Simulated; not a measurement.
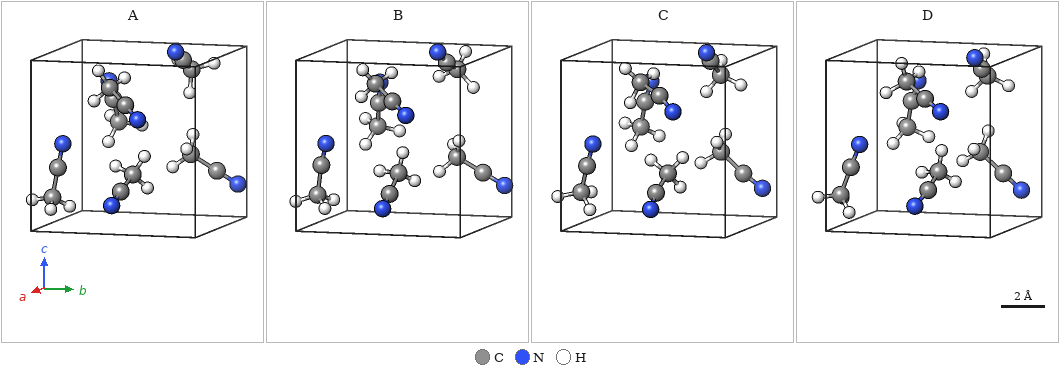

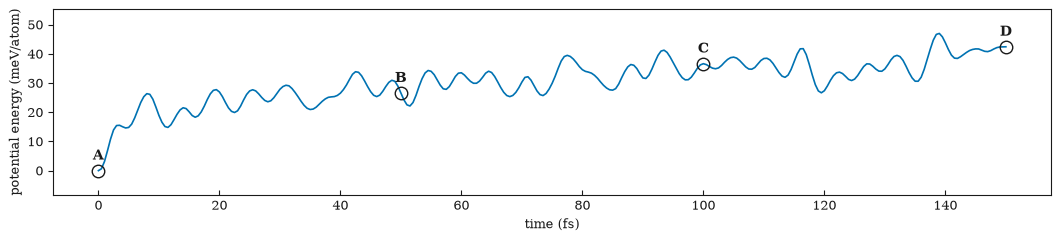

A Born-Oppenheimer molecular dynamics run of a periodic cell with 6 CH3CN at 0.784 g/cm³, 150 fs long. Frames (A at 0 fs, B at 50 fs, C at 100 fs, D at 150 fs) and the history of the run. The picture is a ball-and-stick view of the simulation cell, seen slightly off an axis. Atoms that leave the cell re-enter on the other side.

All numbers below come from DFT PBE-D3(BJ), scalar-relativistic, plane waves, PAW. Run with plane-wave cutoff 420 eV; k-point mesh 1 × 1 × 1; Fermi-Dirac smearing 0.02 eV; Langevin thermostat (NVT); set temperature 350 K; time step 0.5 fs; friction 0.02 per fs.

What do the frames and curves show?

Answer. In the second half of the run the atoms are, in the root-mean-square, this far from where they began (common drift taken out): H 0.75 Å, N 0.50 Å, C 0.37 Å. The heavy atoms stay within a fraction of a molecule's size of their starting places; so short a run doesn't tell a liquid from a solid. Over the second half the temperature averages 322 K (spread ±37 K). The potential energy in the second half lies on average 35.9 meV per atom above the first frame.

Limits of the set-up: the periodic images lie only 8.1 Å apart, so the values are limited by the cell's size.

Cost: 12 min on 1 thread of Arm Neoverse V2 (shared host), peak memory 0.47 GiB.
